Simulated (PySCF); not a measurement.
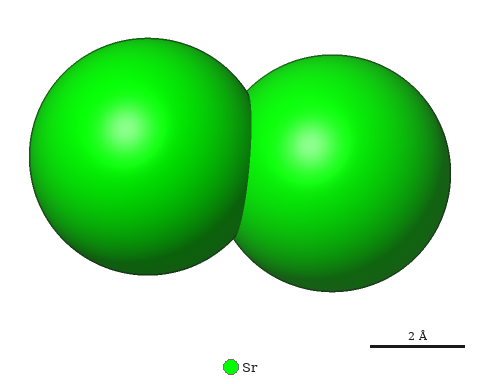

A diatomic species, drawn at its HSE06/STO-3G bond length. The species is neutral and a spin singlet. Program: PySCF 2.14.0; non-relativistic.

Give the equilibrium distance, the harmonic wavenumber and the dissociation energy to ground-configuration atoms with B2PLYP/STO-3G; BLYP/STO-3G; CCSD(T)/STO-3G; HF/STO-3G; HSE06/STO-3G; MP2/STO-3G; PBE/STO-3G; PBE0/STO-3G.

The species is Sr₂.

| level | r_e (Å) | ω_e (cm⁻¹) | D_e (eV) |
| --- | --- | --- | --- |
| B2PLYP/STO-3G | 4.115 | 84 | 0.21 |
| BLYP/STO-3G | 4.081 | 90 | 0.25 |
| CCSD(T)/STO-3G | 4.216 | 71 | 0.14 |
| HF/STO-3G | 4.209 | 75 | 0.15 |
| HSE06/STO-3G | 4.011 | 98 | 0.33 |
| MP2/STO-3G | 4.183 | 76 | 0.17 |
| PBE/STO-3G | 3.996 | 101 | 0.35 |
| PBE0/STO-3G | 4.008 | 98 | 0.32 |
